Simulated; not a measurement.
# States across Cd/MgO/TiB₂

The density of states of Cd/MgO/TiB₂, layer by layer along the current (PBE). Dotted lines bound the barrier, the dashed one is the Fermi level; the scale's end colour stands for higher values too. The parts are Cd hcp (0001), MgO rock salt (111) and TiB2 AlB2 (0001). To fit on one net, parts of the stack are strained in the plane by up to 0.8 %. The stack stands between vacuum, so its outermost layers are free surfaces.

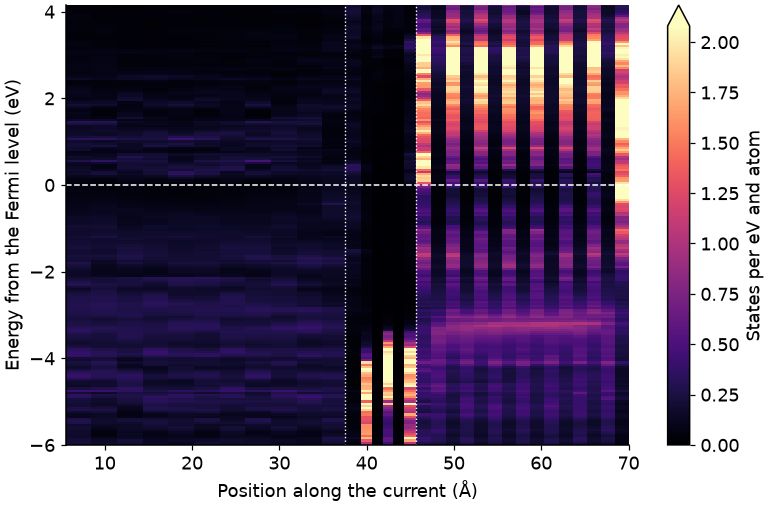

Within 0.15 eV of the Fermi level the layers inside the left electrode have 0.041 to 0.089 states per eV and atom and those inside the right one 0.027 to 0.084 (B) and about 0.33 (Ti); the barrier's first layer has 0.12 (Mg), its last one 0.085 (O), and those between them 0.0051 to 0.036 (O) and about 0.0020 (Mg). States of a metal reach a little way into an insulator beside it; here few of them are left in the middle. Only some of the empty bands were computed, so the map stops below the last of them and may lack states near its top.

Measured cost: 5 min on 4 threads of Arm Neoverse V1, shared host (SCF, transmission and DOS, PBE, Mg3Ti8Cd11B14O3, 39 atoms, k-mesh 12×12×1, cutoff 420 eV).
